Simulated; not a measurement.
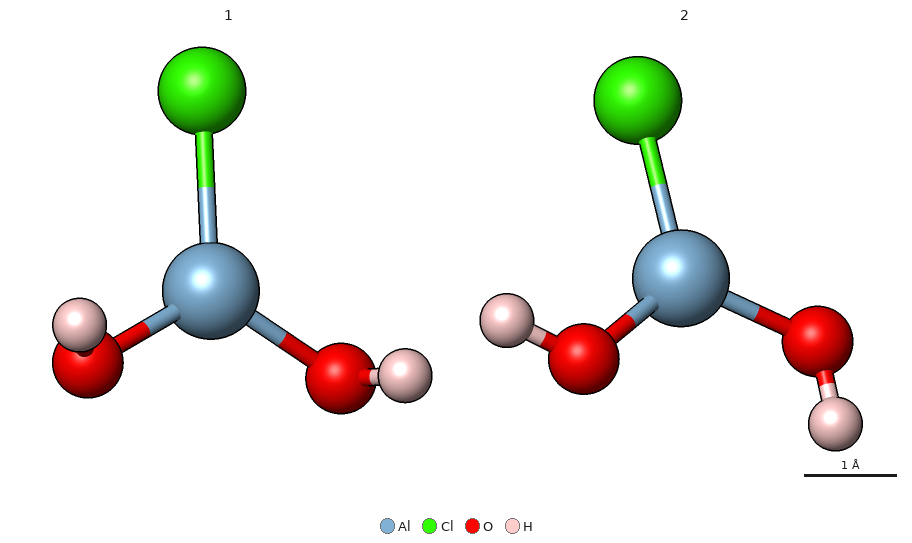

Two geometries of AlH₂O₂Cl, drawn at one scale. One is the start of a relaxation, the other its converged end. Style: ball-and-stick. Shown at a tilt.

Method: RKS PBE/6-31G*. (no spin polarisation; force threshold 0.02 eV/Å; at most 40 steps)

Question: Which of the two is the end point?

Answer: Structure 2 is the relaxed one. The run prepares the start of a later molecular dynamics calculation, from a guessed geometry. The largest move after the best rigid fit is that of an H atom, 0.65 Å. By element the largest moves are H 0.65 Å, O 0.54 Å, Al 0.26 Å, Cl 0.25 Å. Among the contacts that change: Al–Cl 2.230 → 2.109 Å, Al–O 1.780 → 1.714 Å, H–O 1.010 → 0.975 Å. Bond angles that change, for instance: Al–O–H 109.5° → 118.2°, Al–O–H 109.5° → 116.6°, Cl–Al–O 120.0° → 117.9°. Among other motions, groups turn about Al–O by about 90°, Al–O by about 65°. After 9 geometry steps the energy has fallen by 49.9 kJ/mol. Largest force component: 1.4 eV/Å at the start, 0.0074 eV/Å at the end. Cost: 26 s on 1 thread of Arm Neoverse V1 (shared host), peak memory 0.13 GiB.
